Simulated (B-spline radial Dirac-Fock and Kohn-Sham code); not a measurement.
The ion At⁻ ([Rn]). Level of theory: Dirac–Fock ΔSCF energies in intermediate coupling of the two holes, Coulomb rates, valence shells as spectators; calculated with a B-spline radial atomic code.

A figure with this caption is to be made: «The Auger multiplet of an L3 hole with both final holes in M23, broadened by 5.0 eV full width and differentiated. Kinetic energies count from the vacuum level; very weak lines are left out. Lines are named by their largest jj component, which in light atoms can differ from the customary names.» What will it show?

The strongest line is L3-M3M3 J=2 at 7.3082 keV (41 % of the multiplet), followed by L3-M2M3 J=2 at 6.7130 keV (32 %), L3-M2M3 J=1 at 6.7244 keV (14 %), L3-M3M3 J=0 at 7.2859 keV (13 %). The lines shown span 6.713 keV to 7.308 keV.

The result:

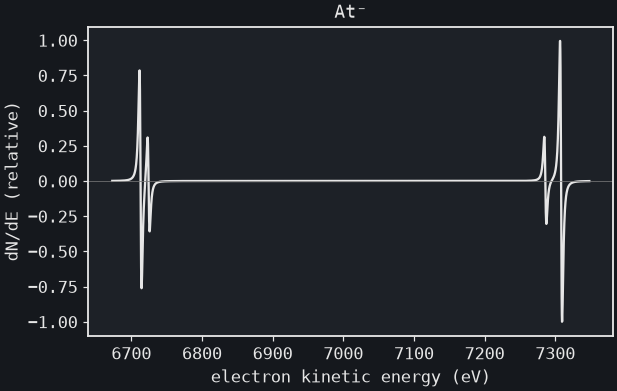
